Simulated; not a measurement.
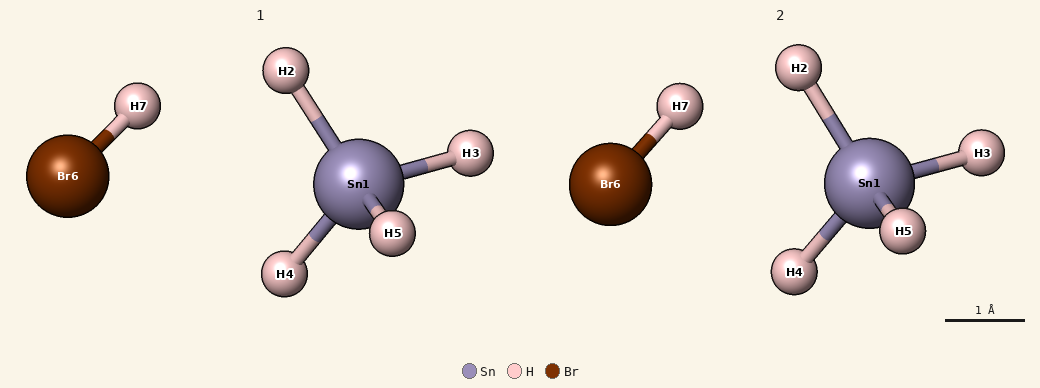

Two geometries of SnH5Br, drawn at one scale. One is the start of a relaxation, the other its converged end. A ball-and-stick model, seen at a tilt.

Computed with RKS PBE/def2-SVP. (no spin polarisation; force threshold 0.03 eV/Å; at most 50 steps)

> Which geometry has the lower energy?

Structure 1 is the relaxed one. The run was meant to prepare an end point of a later path (reaction) calculation, from a guessed geometry; whether the relaxed structure still is that end point isn't judged here. Br6 moves most after the best rigid fit: 0.34 Å. Largest moves by element: Br 0.34 Å, H 0.33 Å, Sn 0.13 Å. Among the contacts that change: Br6–H7 1.510 → 1.440 Å, Sn1–H2 1.740 → 1.733 Å. After 3 geometry steps the energy has fallen by 1.65 kcal/mol. The largest force component goes from 1.2 to 0.026 eV/Å. Cost: 11 s on 1 thread of Arm Neoverse V2, on a shared host, peak memory 0.12 GiB.
